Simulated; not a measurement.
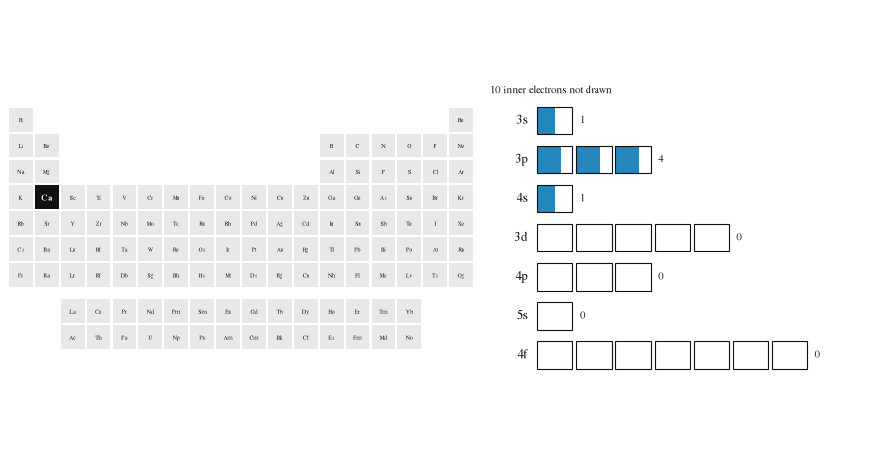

Figure 1. Left, the place of calcium in the periodic table; right, the outer shells as the input fills them: a box for each of the 2l + 1 orbitals, shaded by the share of the shell that is filled, with the electron count at the right.

Run report: Ca⁴⁺, atomic calculation

Ca⁴⁺, configuration [Ne] 3s1 3p4 4s1 3d0 4p0 5s0 4f0. Level asked for: non-relativistic Kohn-Sham, SCAN, spin-polarised, spherical densities, point nucleus (a radial solver).

Input:
```
Z 20
configuration [Ne] 3s1 3p4 4s1 3d0 4p0 5s0 4f0
relativity non-relativistic
functional scan,scan
spin polarised
nucleus point
```

Energies in input and log are in hartree, lengths in bohr.

Log:
```
3d      1   0.0000          -3.50346280
4p      1   0.0000          -1.74447096
5s      1   0.0000          -0.99343109
4f      1   0.0000          -1.05714389
3s      2   0.0000          -5.36540420
4s      2   0.0000          -1.98005056
3d      2   0.0000          -3.50346280
4p      2   0.0000          -1.74447096
5s      2   0.0000          -0.99343109
4f      2   0.0000          -1.05714389
Etot 100926621.27304715
Ekin -125911424.56688404
Encl -620476.8633492038
Eh 227763265.19357777
Exc -304742.4902973823
err 559668.8974009771
it 6
```

Outcome:

```
                   quantity                      value
                    outcome              not converged
               total energy     100926621.2730 hartree
             kinetic energy    −125911424.5669 hartree
    electron–nucleus energy       −620476.8633 hartree
             Hartree energy     227763265.1936 hartree
exchange–correlation energy       −304742.4903 hartree
             SCF iterations                          6
                   hardware  1 CPU thread, shared host
```

What went wrong:

The run did not meet its convergence test in 6 iterations, so its last values are not results.

Cost: the run behind this lasted 0.12 s of wall time on one thread (processor not recorded).
